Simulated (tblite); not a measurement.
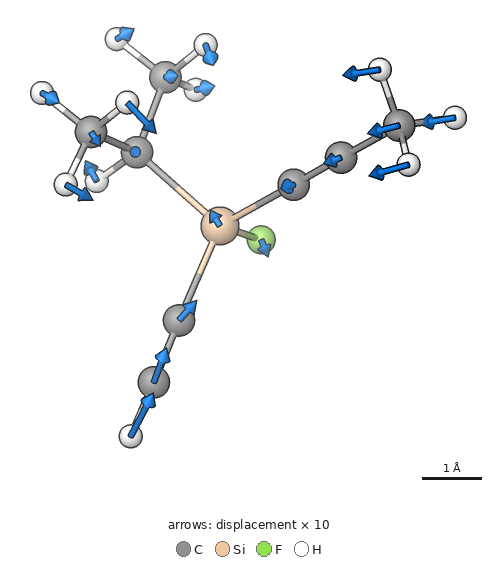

A relaxation of C$_{8}$H$_{11}$FSi. The starting structure is drawn; blue arrows show the displacements, magnified 10 times. The two geometries are superimposed by the best rigid fit.

Style: ball-and-stick. Shown at a tilt.

Level of theory: tblite 0.8.0, GFN2-xTB geometry optimisation, gas phase. 

Q: Atoms of which element are displaced furthest, and by how much?

A: Hydrogen: up to 0.10 Å, against 0.07 Å for carbon.

Q: What did the optimiser do to the structure, and how much energy did it gain?

A: After 55 geometry steps the energy has fallen by 0.080 eV. The largest move after the best rigid fit is that of an H atom, 0.10 Å. By element the largest moves are H 0.10 Å, C 0.07 Å, Si 0.04 Å, F 0.04 Å. Near-neighbour distances that change, for instance: C–Si 1.871 → 1.842 Å, C–C 1.470 → 1.444 Å, F–Si 1.598 → 1.624 Å, C–Si 1.931 → 1.907 Å. Among the angles between lasting bonds that change: Si–C–H 105.9° → 108.4°, Si–C–C 113.4° → 111.3°. The run took 0.4 s on 1 thread of Arm Neoverse V2, with other jobs on the host.
